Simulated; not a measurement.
# States layer by layer in Ti₂C(OH)₂ MXene under honeycomb AlN

The density of states of Ti₂C(OH)₂ MXene under honeycomb AlN, projected onto the atoms of each layer (RPBE-D3(BJ), 18 × 18 k-points in the plane). Symbols along the top name the layers, the dashed line is the Fermi level. The brightest or darkest 1 % of values share one colour.

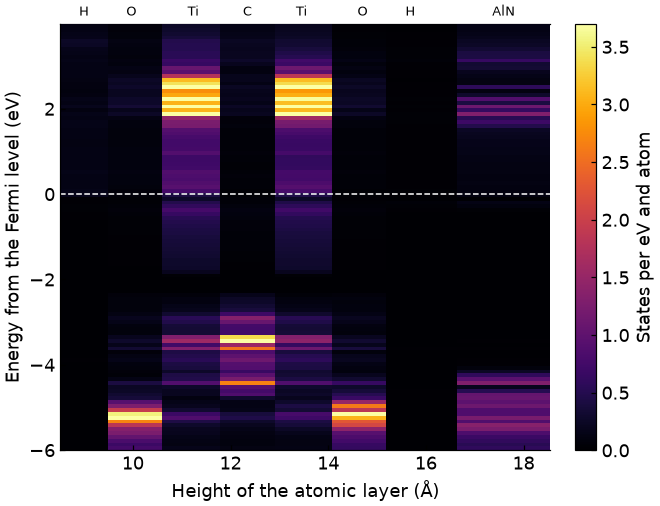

Within 1 eV of the Fermi level the Ti layer at 11.2 Å has the most states, 0.65 per eV and atom, and the H layer at 15.7 Å the fewest, 0.02. Only some of the empty bands were computed, so the map stops below the last of them and may lack states near its top. Both sheets share one cell in the plane, so at least one of them is strained.

Measured cost: 71 s on 2 threads of Intel Xeon 6975P-C (Granite Rapids), shared host (SCF, bands and DOS, RPBE-D3(BJ), Ti2AlH2CNO2, 9 atoms, k-mesh 18×18×1, cutoff 420 eV).
